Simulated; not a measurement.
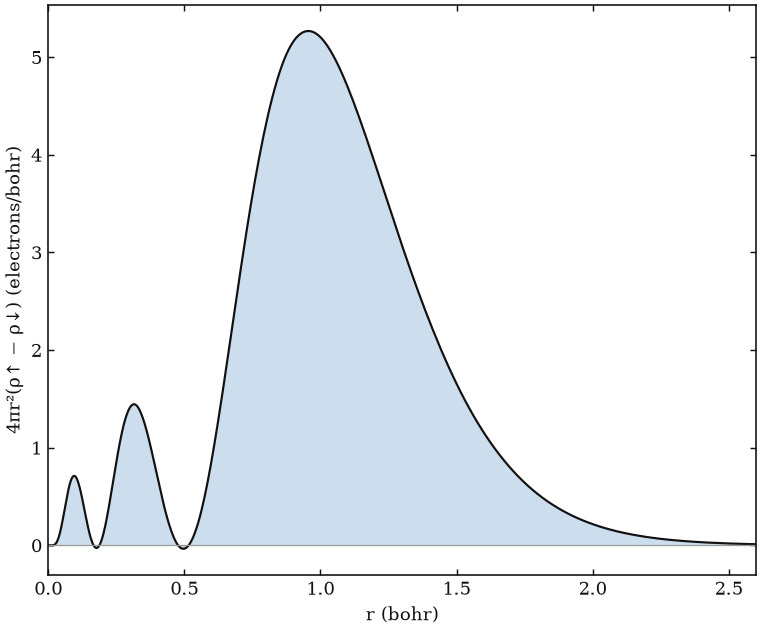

System: the Po¹⁰⁺ ion, configuration [Xe] 4f14 5d6 (high spin). All numbers are computed, not measured: scalar-relativistic Kohn-Sham, LDA (Slater exchange, Perdew-Wang correlation), spin-polarised, spherical densities, point nucleus (the in-house radial solver).

The plot shows the radial spin density.

What does the plot show?

Answer. The curve integrates to 4 unpaired electrons, held by 5d (+4). Its largest value, 5.27 electrons/bohr, lies near r = 0.96 bohr. Regions of the opposite sign are negligible.

Run time: the run behind this took 0.34 s of wall time on one thread (processor not recorded).
